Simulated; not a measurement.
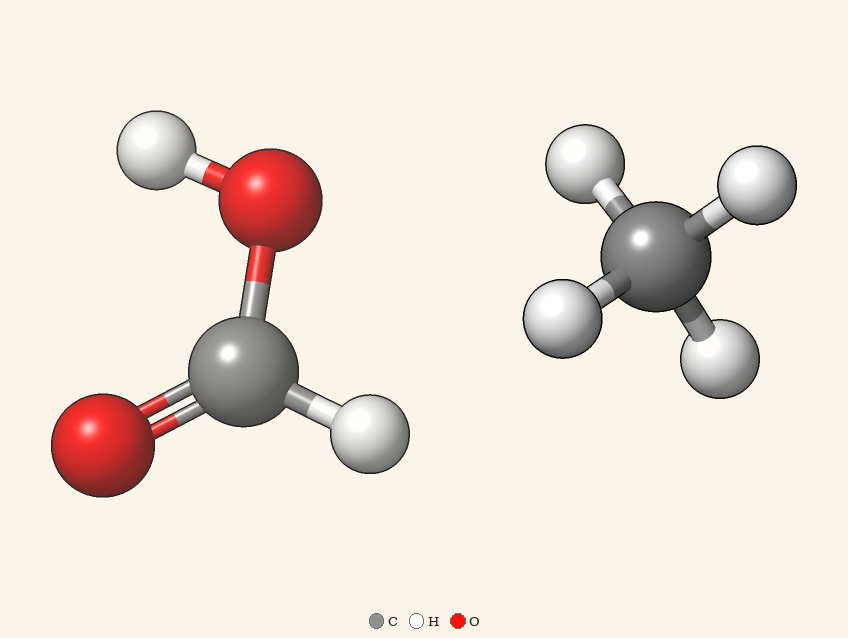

Ball-and-stick drawing of a structure. Multiple sticks mark multiple bonds (one Kekulé form).

Computed geometry: PBE0-D4/def2-TZVP optimisation. No frequency run is at hand to confirm it as a minimum.

### Count the atoms of each element.

C2H6O2, 10 atoms: 2 carbon, 6 hydrogen and 2 oxygen. Judged by distances it falls into 2 fragments: CH4, CH2O2.

### Write the SMILES.

C.O=CO

### Describe its rings.

It has no ring.

### How many atoms are distinct by symmetry?

10: 1 C, 1 H, 1 H, 1 H, 1 H, 1 O, 1 C, 1 O, 1 H, 1 H.

### Count the bonded pairs by element.

5 C–H, 2 C–O, 1 O–H.

Cost: the PBE0-D4/def2-TZVP relaxation behind this (10 atoms in its input) took 12 s (wall time) on 4 threads of AMD EPYC 9R45. The host was shared with other jobs. The program was a development build.
